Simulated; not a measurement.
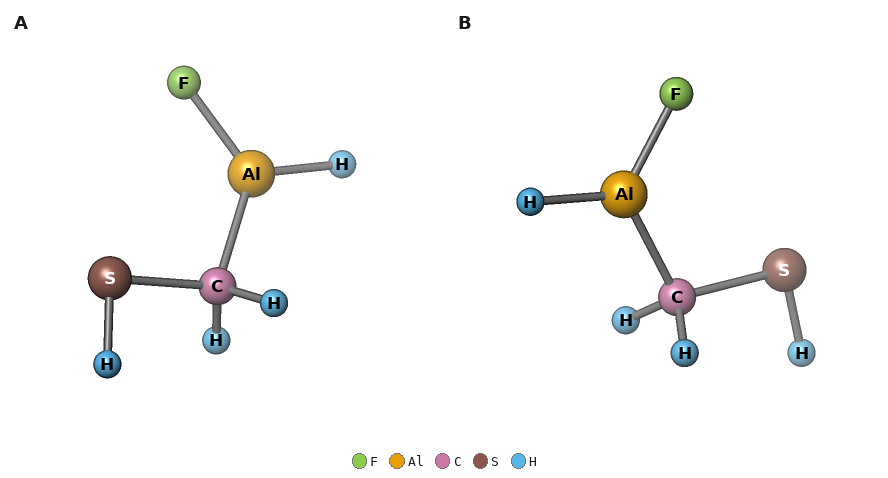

Depth is shown by fading: the farther an atom, the more it takes the colour of the background. Computed geometry: PBE-D4/def2-SVP optimisation. No frequency run is at hand to confirm it as a minimum.

Question: Are A and B the same structure? If not, how do they differ?

Answer: Yes. They are the same structure, CH4AlFS ([F][AlH][CH2]S), seen from two directions. With point group Cs it is achiral, so its mirror image would be the same too.

The run behind this (8 atoms in its input) took 11 s of wall time on 2 threads of Arm Neoverse V1. The host was shared, and the program was a development build.
